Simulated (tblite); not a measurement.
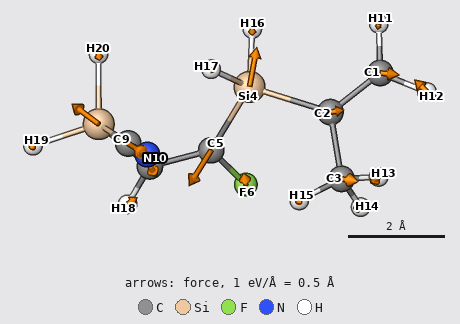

Starting geometry of C$_{6}$H$_{10}$FNSi$_{2}$ with the computed forces as orange arrows. Style: ball-and-stick. Shown from a free direction.

These are results of tblite, GFN2-xTB geometry optimisation, gas phase, not measurements. 

Question: Is this structure relaxed? If not, where do the atoms go?

Answer: It isn't relaxed: the largest force vector, on a C atom, is 2.42 eV/Å. The final displacements have little in common with the starting forces (cosine between the two patterns 0.07). The largest move after the best rigid fit is that of an H atom, 1.43 Å. Largest moves by element: H 1.43 Å, F 0.85 Å, C 0.61 Å, N 0.51 Å, Si 0.43 Å. Some distances before and after: Si–Si 3.274 → 3.712 Å, C–Si 1.843 → 1.904 Å, C–Si 1.822 → 1.871 Å, H–Si 1.494 → 1.465 Å. Bond angles that change, for instance: Si–C–F 120.6° → 111.2°, Si–C–C 122.6° → 131.9°, C–Si–H 112.2° → 105.5°. Among other motions, groups turn about C–C by about 30°, C–Si by about 25°. The energy falls by 10.8 kcal/mol in 164 geometry steps. Cost: 2.9 s on 1 thread of Arm Neoverse N1, with other jobs on the host.
